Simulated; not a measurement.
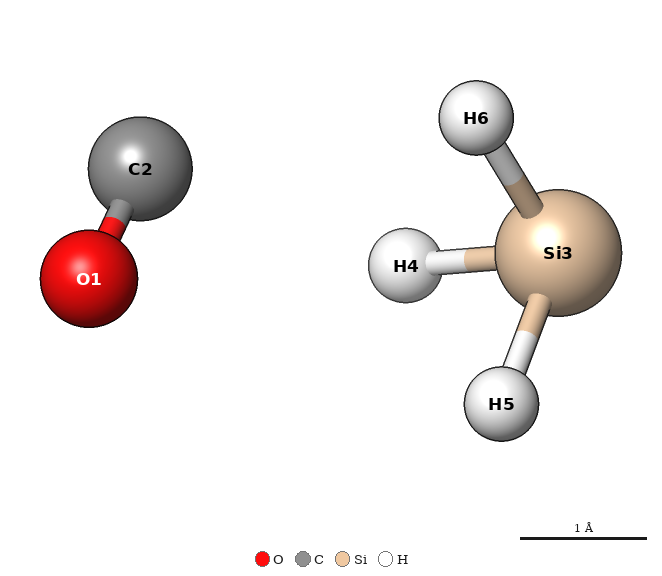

The species has charge −1 and is a spin singlet. Computed geometry: PBE-D4/def2-SVPD optimisation. No frequency run is at hand to confirm it as a minimum.

Describe the coordination of atom 3.

Answer. Si3 has 3 neighbours (H4 at 1.56, H5 at 1.56, H6 at 1.56 Å); the arrangement is trigonal pyramidal.

The run behind this (6 atoms in its input) needed 65 s (wall time) on 2 threads of Arm Neoverse V2. The host was shared, and the program was a development build.
